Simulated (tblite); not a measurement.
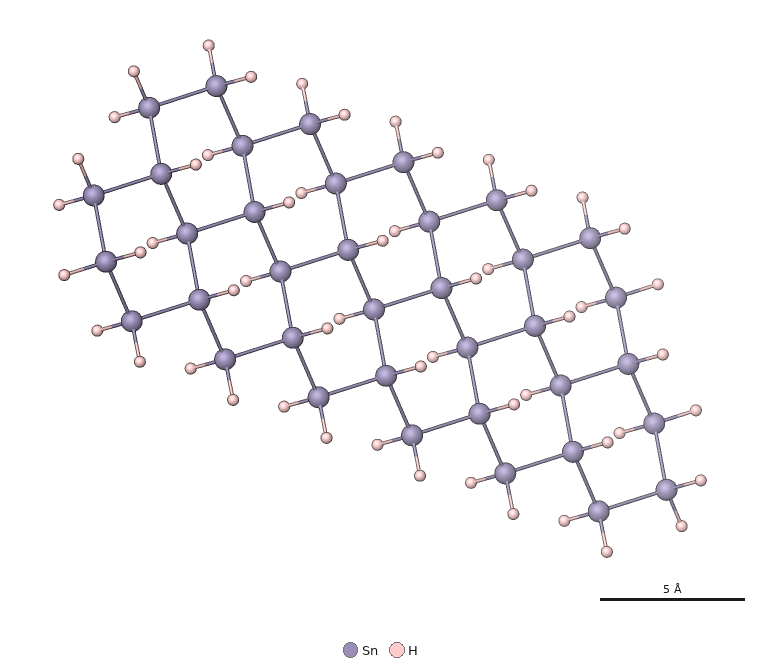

The starting structure (ball-and-stick view, seen at a tilt). Sticks mark near contacts. Bond lengths as drawn: H–Sn 1.71 to 1.73 Å and Sn–Sn 2.79 to 2.81 Å.

**Geometry relaxation of Sn37H54 (part 1 of 2)**

Sn37H54, computed with GFN1-xTB geometry optimisation, gas phase (tblite 0.8.0).

The run did not end well.

**Input file**
```
{"job": {"kind": "relax", "xc": "GFN1-xTB", "basis": "xTB"}, "charge": 0, "multiplicity": 1}
Sn    -6.883700     3.567400    -0.426800
Sn    -9.188000     4.897500     0.467900
Sn   -11.475800     3.566900    -0.424200
Sn   -11.481700     0.922200     0.468600
Sn    -9.185800    -0.409100    -0.421800
Sn    -6.891900     0.917300     0.472200
Sn     9.184900    -0.406200    -0.428500
Sn     6.892000     0.920500     0.476300
Sn     4.595100    -0.410000    -0.425600
Sn     4.589600    -3.060100     0.476400
Sn     6.886500    -4.386200    -0.427300
Sn     9.182300    -3.061300     0.474800
Sn     2.292800     3.569900    -0.420200
Sn     0.002200     4.894300     0.472100
Sn    -2.298400     3.574300    -0.425000
Sn    -2.298100     0.918400     0.481100
Sn     0.000400    -0.406000    -0.424300
Sn     2.295100     0.914400     0.473800
Sn   -13.777800    -0.406100    -0.422700
Sn   -13.774400    -3.058400     0.477500
Sn   -11.483300    -4.381200    -0.423700
Sn    -9.185700    -3.057800     0.474600
Sn     6.892000     3.573800    -0.418600
Sn     4.588200     4.890600     0.473300
Sn    -4.591900     4.897500     0.475700
Sn    -4.598500    -0.408800    -0.422700
Sn    -4.591700    -3.057000     0.474100
Sn    -2.296800    -4.384400    -0.424000
Sn     0.000600    -3.058900     0.472800
Sn     2.297300    -4.384600    -0.421800
Sn    13.780800    -0.407300    -0.426300
Sn    11.479100     0.919100     0.475000
Sn    11.480000    -4.384900    -0.427100
Sn    13.779300    -3.060600     0.478500
Sn    -6.887400    -4.383200    -0.428500
Sn    11.481500     3.571400    -0.428100
Sn     9.184000     4.895000     0.470700
H     -6.887700     3.571700    -2.147800
H     -9.183700     4.891000     2.194700
H     -9.189600     6.521200    -0.093700
H    -11.481100     3.566900    -2.141400
H    -12.880500     4.375100     0.148300
H    -11.476100     0.918800     2.191200
H     -9.182200    -0.408400    -2.147000
H     -6.892300     0.919500     2.197200
H      9.182900    -0.406300    -2.148600
H      6.891000     0.917900     2.194200
H      4.592100    -0.405300    -2.142900
H      4.594000    -3.058900     2.195000
H      6.890500    -4.384300    -2.143200
H      6.887700    -6.015200     0.147700
H      9.191400    -3.058000     2.194500
H      2.295800     3.568800    -2.145100
H     -0.003400     4.893300     2.191800
H      0.000700     6.516900    -0.093400
H     -2.296700     3.572200    -2.144600
H     -2.289600     0.912100     2.192900
H      0.002700    -0.400300    -2.145900
H      2.296300     0.917100     2.198800
H    -13.778100    -0.405900    -2.146200
H    -15.186400     0.404400     0.146100
H    -13.773300    -3.059600     2.192900
H    -15.180900    -3.870100    -0.094100
H    -11.481200    -4.381500    -2.144100
H    -11.475300    -6.004600     0.146600
H     -9.189700    -3.057500     2.196100
H      6.891000     3.572300    -2.146400
H      4.594900     4.893200     2.200700
H      4.588400     6.512500    -0.099900
H     -4.595100     4.891500     2.200700
H     -4.593400     6.513800    -0.091600
H     -4.594200    -0.411600    -2.142600
H     -4.590500    -3.060600     2.199000
H     -2.295800    -4.380100    -2.143700
H     -2.291500    -6.007600     0.140900
H      0.007300    -3.060900     2.194200
H      2.294100    -4.385600    -2.144500
H      2.296800    -6.005900     0.150000
H     13.776800    -0.411600    -2.148700
H     15.180600     0.398500     0.147100
H     11.479500     0.916900     2.194800
H     11.476800    -4.387600    -2.143200
H     11.482900    -6.009200     0.150000
H     13.773300    -3.060300     2.194100
H     15.174200    -3.865000    -0.093800
H     -6.891700    -4.378800    -2.143400
H     -6.887300    -6.009700     0.144900
H     11.476400     3.571600    -2.146300
H     12.886800     4.384300     0.145500
H      9.185600     4.895700     2.192600
H      9.187300     6.522400    -0.092600
```

The first line tells a small driver script what to run in tblite; the rest is the geometry in Å.

Machine: 8 CPU threads, shared host.

Command:
```bash
OMP_NUM_THREADS=8 python <driver script> task.json out
```

**What the program printed**
```
step      E/eV     max force
  0   -3335.29444    0.961
  1   -3335.57782    0.689
  2   -3336.23962    0.620
  3   -3336.45157    0.676
  4   -3337.00450    0.590
  5   -3337.20576    0.347
  6   -3337.28586    0.313
  7   -3337.33887    0.291
  8   -3337.43480    0.448
  9   -3337.56905    0.642
 10   -3337.72134    0.618
 11   -3337.84434    0.430
 12   -3337.94875    0.373
 13   -3338.04566    0.378
 14   -3338.12319    0.463
 15   -3338.18075    0.390
 16   -3338.23199    0.180
 17   -3338.26429    0.207
 18   -3338.29669    0.212
 19   -3338.33239    0.249
 20   -3338.37206    0.273
 21   -3338.43064    0.322
 22   -3338.49213    0.375
 23   -3338.54530    0.296
 24   -3338.60214    0.272
 25   -3338.63159    0.275
 26   -3338.67812    0.298
 27   -3338.73316    0.357
 28   -3338.79739    0.413
```

**Trajectory as extended XYZ (Å, eV, eV/Å), 5 of the 24 frames kept, from step=0 to step=28**
```
91
Properties=species:S:1:pos:R:3:forces:R:3 step=0 energy=-3335.29444
Sn   -6.8837    3.5674   -0.4268   -0.1060   0.2290   0.6880
Sn   -9.1880    4.8975    0.4679    0.0550  -0.2780  -0.4320
Sn  -11.4758    3.5669   -0.4242    0.1830  -0.0430   0.4980
Sn  -11.4817    0.9222    0.4686   -0.1510   0.0490  -0.5970
Sn   -9.1858   -0.4091   -0.4218   -0.0780  -0.0260   0.7030
Sn   -6.8919    0.9173    0.4722   -0.0170   0.0790  -0.7190
Sn    9.1849   -0.4062   -0.4285    0.0460  -0.0860   0.8060
Sn    6.8920    0.9205    0.4763   -0.0160   0.0610  -0.8340
Sn    4.5951   -0.4100   -0.4256    0.0160  -0.0370   0.8570
Sn    4.5896   -3.0601    0.4764    0.0470  -0.1770  -0.7180
Sn    6.8865   -4.3862   -0.4273   -0.0030   0.2720   0.6900
Sn    9.1823   -3.0613    0.4748    0.0510  -0.1570  -0.6990
Sn    2.2928    3.5699   -0.4202    0.0240   0.1010   0.6140
Sn    0.0022    4.8943    0.4721   -0.0600  -0.3180  -0.5840
Sn   -2.2984    3.5743   -0.4250    0.0300   0.1190   0.7250
Sn   -2.2981    0.9184    0.4811   -0.0130   0.0900  -0.9570
Sn    0.0004   -0.4060   -0.4243   -0.0520  -0.0830   0.7970
Sn    2.2951    0.9144    0.4738    0.0470   0.1020  -0.7510
Sn  -13.7778   -0.4061   -0.4227    0.1840  -0.2110   0.4570
Sn  -13.7744   -3.0584    0.4775    0.0670   0.0900  -0.4810
Sn  -11.4833   -4.3812   -0.4237   -0.0310   0.2620   0.4840
Sn   -9.1857   -3.0578    0.4746   -0.0150  -0.2260  -0.6550
Sn    6.8920    3.5738   -0.4186   -0.0270   0.1410   0.5670
Sn    4.5882    4.8906    0.4733    0.0410  -0.3050  -0.5060
Sn   -4.5919    4.8975    0.4757   -0.0200  -0.4000  -0.5210
Sn   -4.5985   -0.4088   -0.4227    0.0600  -0.0350   0.8110
Sn   -4.5917   -3.0570    0.4741   -0.0120  -0.2140  -0.6360
Sn   -2.2968   -4.3844   -0.4240    0.0080   0.3500   0.6050
Sn    0.0006   -3.0589    0.4728   -0.0020  -0.1730  -0.6850
Sn    2.2973   -4.3846   -0.4218   -0.0340   0.3280   0.5640
Sn   13.7808   -0.4073   -0.4263   -0.3120  -0.2610   0.4840
Sn   11.4791    0.9191    0.4750    0.2170   0.1050  -0.6980
Sn   11.4800   -4.3849   -0.4271    0.0970   0.2730   0.5830
Sn   13.7793   -3.0606    0.4785   -0.2590   0.1520  -0.4770
Sn   -6.8874   -4.3832   -0.4285   -0.0240   0.3060   0.6930
Sn   11.4815    3.5714   -0.4281   -0.2270  -0.0960   0.5560
Sn    9.1840    4.8950    0.4707    0.1270  -0.1770  -0.4760
H    -6.8877    3.5717   -2.1478    0.0030  -0.0100   0.0510
H    -9.1837    4.8910    2.1947   -0.0140   0.2690  -0.2950
H    -9.1896    6.5212   -0.0937   -0.0170   0.0470   0.3490
H   -11.4811    3.5669   -2.1414   -0.2250   0.1340   0.2020
H   -12.8805    4.3751    0.1483   -0.0260   0.0220  -0.3570
H   -11.4761    0.9188    2.1912   -0.0010   0.0040  -0.0840
H    -9.1822   -0.4084   -2.1470    0.0000  -0.0060   0.1170
H    -6.8923    0.9195    2.1972    0.0040   0.0070  -0.1080
H     9.1829   -0.4063   -2.1486    0.0040  -0.0020   0.0580
H     6.8910    0.9179    2.1942    0.0010   0.0030  -0.0260
H     4.5921   -0.4053   -2.1429    0.0000  -0.0160   0.0170
H     4.5940   -3.0589    2.1950    0.0000   0.0110  -0.0230
H     6.8905   -4.3843   -2.1432    0.0010  -0.2910   0.1670
H     6.8877   -6.0152    0.1477    0.0060   0.0460  -0.4100
H     9.1914   -3.0580    2.1945   -0.0030   0.0070  -0.0410
H     2.2958    3.5688   -2.1451   -0.0010  -0.0060   0.0930
H    -0.0034    4.8933    2.1918    0.0040   0.2910  -0.2110
H     0.0007    6.5169   -0.0934    0.0020   0.0550   0.3810
H    -2.2967    3.5722   -2.1446   -0.0060  -0.0140   0.0300
H    -2.2896    0.9121    2.1929   -0.0050   0.0150   0.0510
H     0.0027   -0.4003   -2.1459   -0.0010  -0.0150   0.0640
H     2.2963    0.9171    2.1988   -0.0020   0.0080  -0.1020
H   -13.7781   -0.4059   -2.1462   -0.2320   0.1200   0.2740
H   -15.1864    0.4044    0.1461    0.0090  -0.0330  -0.3540
H   -13.7733   -3.0596    2.1929   -0.2100  -0.1200  -0.1860
H   -15.1809   -3.8701   -0.0941   -0.0010   0.0020   0.3450
H   -11.4812   -4.3815   -2.1441   -0.0140  -0.2660   0.2410
H   -11.4753   -6.0046    0.1466   -0.0350   0.0120  -0.3570
H    -9.1897   -3.0575    2.1961    0.0010   0.0090  -0.0630
H     6.8910    3.5723   -2.1464    0.0070  -0.0090   0.1300
H     4.5949    4.8932    2.2007   -0.0050   0.2890  -0.2920
H     4.5884    6.5125   -0.0999    0.0050   0.0410   0.3860
H    -4.5951    4.8915    2.2007    0.0010   0.2930  -0.2730
H    -4.5934    6.5138   -0.0916   -0.0070   0.1130   0.3640
H    -4.5942   -0.4116   -2.1426    0.0000  -0.0100   0.0470
H    -4.5905   -3.0606    2.1990   -0.0040   0.0110  -0.0920
H    -2.2958   -4.3801   -2.1437    0.0000  -0.2930   0.2080
H    -2.2915   -6.0076    0.1409   -0.0050  -0.0520  -0.3820
H     0.0073   -3.0609    2.1942   -0.0050   0.0160  -0.0500
H     2.2941   -4.3856   -2.1445    0.0080  -0.2930   0.2410
H     2.2968   -6.0059    0.1500    0.0030  -0.0500  -0.3860
H    13.7768   -0.4116   -2.1487    0.2400   0.1280   0.2650
H    15.1806    0.3985    0.1471    0.0650   0.0120  -0.3390
H    11.4795    0.9169    2.1948   -0.0040   0.0030  -0.0470
H    11.4768   -4.3876   -2.1432    0.0160  -0.2680   0.1890
H    11.4829   -6.0092    0.1500    0.0260   0.0420  -0.3720
H    13.7733   -3.0603    2.1941    0.2190  -0.1240  -0.1940
H    15.1742   -3.8650   -0.0938    0.1170  -0.0670   0.3090
H    -6.8917   -4.3788   -2.1434    0.0000  -0.2930   0.1570
H    -6.8873   -6.0097    0.1449   -0.0080   0.0170  -0.4030
H    11.4764    3.5716   -2.1463    0.2340   0.1350   0.2050
H    12.8868    4.3843    0.1455    0.0030   0.0110  -0.3690
H     9.1856    4.8957    2.1926    0.0050   0.2620  -0.2440
H     9.1873    6.5224   -0.0926    0.0080   0.0000   0.3620
91
Properties=species:S:1:pos:R:3:forces:R:3 step=6 energy=-3337.28586
Sn   -6.9052    3.5959   -0.3406    0.0040   0.0000   0.0340
Sn   -9.1934    4.8996    0.3956   -0.0910   0.1200  -0.0430
Sn  -11.4746    3.5727   -0.3482   -0.1430   0.0850   0.0180
Sn  -11.5097    0.9306    0.3844    0.0120   0.0100  -0.0240
Sn   -9.2107   -0.4228   -0.3014    0.0320   0.0580   0.0180
Sn   -6.9012    0.9396    0.3528   -0.0250  -0.1080  -0.0200
Sn    9.2095   -0.4216   -0.3011   -0.0470   0.0430  -0.0010
Sn    6.9001    0.9411    0.3517    0.0350  -0.0780  -0.0030
Sn    4.5984   -0.4285   -0.3003    0.0280   0.0810   0.0020
Sn    4.5952   -3.0824    0.3904    0.0120  -0.0260  -0.0220
Sn    6.8973   -4.3730   -0.3318    0.0170  -0.1470   0.0190
Sn    9.2025   -3.0841    0.3881    0.0260   0.0140  -0.0220
Sn    2.2984    3.5881   -0.3390    0.0010   0.0350   0.0320
Sn    0.0008    4.8857    0.3821    0.0030   0.1730  -0.0180
Sn   -2.2989    3.5928   -0.3396   -0.0080   0.0550   0.0370
Sn   -2.2976    0.9413    0.3506   -0.0180  -0.0870   0.0170
Sn   -0.0008   -0.4282   -0.3019    0.0010   0.0840   0.0060
Sn    2.2980    0.9363    0.3541    0.0110  -0.0690  -0.0250
Sn  -13.7745   -0.4304   -0.3476   -0.1170   0.0410   0.0250
Sn  -13.7929   -3.0628    0.4137   -0.1400  -0.0710  -0.0290
Sn  -11.5069   -4.3686   -0.3481   -0.0630  -0.1350   0.0180
Sn   -9.2029   -3.0833    0.3905   -0.0360  -0.0050  -0.0310
Sn    6.9069    3.5998   -0.3379    0.0060  -0.0060   0.0360
Sn    4.5978    4.8799    0.3844    0.0290   0.1620  -0.0310
Sn   -4.6006    4.8819    0.3853   -0.0190   0.1770  -0.0170
Sn   -4.5969   -0.4294   -0.2992   -0.0330   0.0930   0.0080
Sn   -4.5949   -3.0830    0.3932   -0.0110  -0.0180  -0.0420
Sn   -2.2965   -4.3749   -0.3325   -0.0060  -0.1690   0.0190
Sn   -0.0001   -3.0790    0.3898    0.0020  -0.0310  -0.0350
Sn    2.2958   -4.3755   -0.3326    0.0120  -0.1670   0.0260
Sn   13.7712   -0.4308   -0.3486    0.1220   0.0060   0.0300
Sn   11.5073    0.9316    0.3839    0.0060  -0.0200  -0.0220
Sn   11.5034   -4.3723   -0.3479    0.0900  -0.1210   0.0270
Sn   13.7897   -3.0658    0.4138    0.1260  -0.0420  -0.0310
Sn   -6.8968   -4.3700   -0.3326   -0.0370  -0.1490   0.0160
Sn   11.4802    3.5711   -0.3488    0.1000   0.0920   0.0320
Sn    9.1995    4.8991    0.3963    0.0890   0.1550  -0.0300
H    -6.8895    3.5747   -2.0456   -0.0170   0.0320  -0.0720
H    -9.1886    4.9792    2.0754   -0.0090   0.0590   0.1660
H    -9.1984    6.5376    0.0213   -0.0290   0.3110  -0.0140
H   -11.5540    3.6132   -2.0317   -0.0420   0.0380  -0.1210
H   -12.8980    4.3928    0.0352   -0.1930   0.1380   0.0000
H   -11.4820    0.9218    2.0922   -0.0380   0.0160   0.0370
H    -9.1856   -0.4119   -2.0201   -0.0320  -0.0210   0.0800
H    -6.8917    0.9256    2.0716   -0.0040   0.0410  -0.0680
H     9.1868   -0.4099   -2.0213    0.0330  -0.0210   0.0960
H     6.8912    0.9234    2.0716    0.0030   0.0380  -0.0810
H     4.5921   -0.4135   -2.0194    0.0000  -0.0390   0.0760
H     4.5939   -3.0602    2.0965    0.0000  -0.0210   0.0670
H     6.8900   -4.4765   -2.0154    0.0020  -0.0380  -0.1220
H     6.8901   -6.0196    0.0217    0.0090  -0.2650   0.0220
H     9.1911   -3.0604    2.0940    0.0120  -0.0280   0.0630
H     2.2961    3.5697   -2.0442    0.0010   0.0170  -0.0760
H    -0.0025    4.9858    2.0674    0.0010   0.0430   0.1070
H     0.0005    6.5335    0.0306   -0.0010   0.2670  -0.0080
H    -2.2986    3.5719   -2.0443   -0.0010   0.0160  -0.0830
H    -2.2921    0.9216    2.0710   -0.0020   0.0430  -0.0900
H     0.0021   -0.4101   -2.0200    0.0000  -0.0450   0.0660
H     2.2962    0.9244    2.0711   -0.0010   0.0380  -0.0510
H   -13.8548   -0.3704   -2.0267   -0.0470  -0.0070  -0.1530
H   -15.1917    0.3929    0.0342   -0.2380   0.0910   0.0320
H   -13.8444   -3.0997    2.0919   -0.0590  -0.0350   0.1740
H   -15.2047   -3.8837    0.0110   -0.2430  -0.1420  -0.0050
H   -11.4875   -4.4673   -2.0282   -0.0220  -0.0400  -0.1430
H   -11.4908   -6.0079    0.0337   -0.0370  -0.2470   0.0260
H    -9.1903   -3.0602    2.0962   -0.0110  -0.0270   0.0650
H     6.8928    3.5747   -2.0430    0.0130   0.0310  -0.0720
H     4.5935    4.9861    2.0681   -0.0020   0.0410   0.1210
H     4.5903    6.5258    0.0270    0.0010   0.2740  -0.0120
H    -4.5948    4.9843    2.0707    0.0000   0.0390   0.1040
H    -4.5949    6.5304    0.0327   -0.0010   0.2550  -0.0090
H    -4.5940   -0.4175   -2.0183    0.0000  -0.0380   0.0760
H    -4.5917   -3.0617    2.0972   -0.0010  -0.0220   0.0910
H    -2.2959   -4.4726   -2.0172    0.0000  -0.0420  -0.1140
H    -2.2933   -6.0218    0.0163   -0.0020  -0.2850   0.0120
H     0.0052   -3.0601    2.0943   -0.0030  -0.0190   0.0850
H     2.2961   -4.4792   -2.0164    0.0010  -0.0440  -0.1210
H     2.2974   -6.0211    0.0237    0.0010  -0.2810   0.0100
H    13.8540   -0.3743   -2.0281    0.0460  -0.0020  -0.1500
H    15.1898    0.3895    0.0344    0.2370   0.0950   0.0300
H    11.4848    0.9214    2.0913    0.0360   0.0230   0.0420
H    11.4857   -4.4728   -2.0264    0.0240  -0.0410  -0.1580
H    11.4959   -6.0096    0.0358    0.0320  -0.2660   0.0310
H    13.8443   -3.1001    2.0926    0.0590  -0.0370   0.1670
H    15.2034   -3.8818    0.0093    0.2470  -0.1440  -0.0050
H    -6.8910   -4.4710   -2.0168    0.0010  -0.0380  -0.1160
H    -6.8899   -6.0166    0.0196   -0.0070  -0.2690   0.0200
H    11.5512    3.6173   -2.0298    0.0430   0.0350  -0.1510
H    12.8971    4.3978    0.0291    0.2270   0.1560   0.0110
H     9.1896    4.9825    2.0778    0.0090   0.0560   0.1470
H     9.1954    6.5403    0.0215    0.0280   0.2750  -0.0080
```

Time and hardware: the GFN1-xTB geometry optimisation behind this (91 atoms in its input) lasted 41 s of wall time on 8 threads of Intel Xeon Platinum 8488C, with a peak memory of 0.16 GiB. The machine was shared with other jobs.
